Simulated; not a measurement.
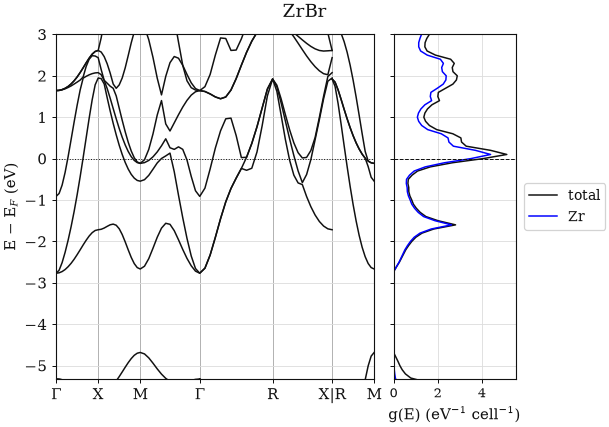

Band structure and density of states. Energies are counted from the Fermi level. The partial curves are projected on Löwdin-orthogonalised atomic shells.

**Which Bravais lattice do the labels of the path belong to?**

A simple cubic lattice: the path Γ–X–M–Γ–R–X|R–M runs through the special points of its Brillouin zone.

The input:

```
crystal:
  lattice:
    - [3.4407544875, 0.0, 0.0]
    - [0.0, 3.4407544875, 0.0]
    - [0.0, 0.0, 3.4407544875]
  atoms:
    - { symbol: Zr, position: [0.5, 0.5, 0.5] }
    - { symbol: Br, position: [0.0, 0.0, 0.0] }
basis:
  ecutwfc: 420
kpoints:
  mp_grid: { grid: [16, 16, 16] }
  band_path:
    path:
      - [[0.0, 0.0, 0.0], [0.0, 0.5, 0.0], [0.5, 0.5, 0.0], [0.0, 0.0, 0.0], [0.5, 0.5, 0.5], [0.0, 0.5, 0.0]]
      - [[0.5, 0.5, 0.5], [0.5, 0.5, 0.0]]
    npoints: 14
hamiltonian:
  xc: pbe
scf:
  occupations: { method: gaussian, width: 0.1 }
  n_extra_bands: 6
output:
  forces: true
  stress: true
  eigenvalues: true
  populations: true
  dos: { projected: true, de: 0.02, nscf_kmesh: { grid: [20, 20, 20] } }
  bader: true
  write_density: true
  write_potential: true
  elf: true
  volumetric_format: npy
```

Launched with:
```bash
dft run input.yaml --threads 1 --pin off --max-ram 2048MiB --backend cpu --events-out ev --progress --plain --runs-dir out
```

**Metal, semiconductor or insulator?**

A metal: 4 bands cross the Fermi level along this path.

**Which levels at X lie nearest to the Fermi level?**

At X the nearest levels lie 1.72 eV below and 1.95 eV above the Fermi level.

**Where is the tallest peak in the window, and which states make it?**

The tallest peak in the window is at 0.1 eV; by projected weight it is Zr almost alone.

The structure is an invented one, so it need not be a known or stable phase. The run has no spin polarisation, and a density of states this high at the Fermi level may favour a magnetic state.

The PBE single point behind this (2 atoms in its input) took 13 s on one thread of Intel Xeon 6975P-C (Granite Rapids), with a peak memory of 0.44 GiB. The host was shared, and the program was a development build.
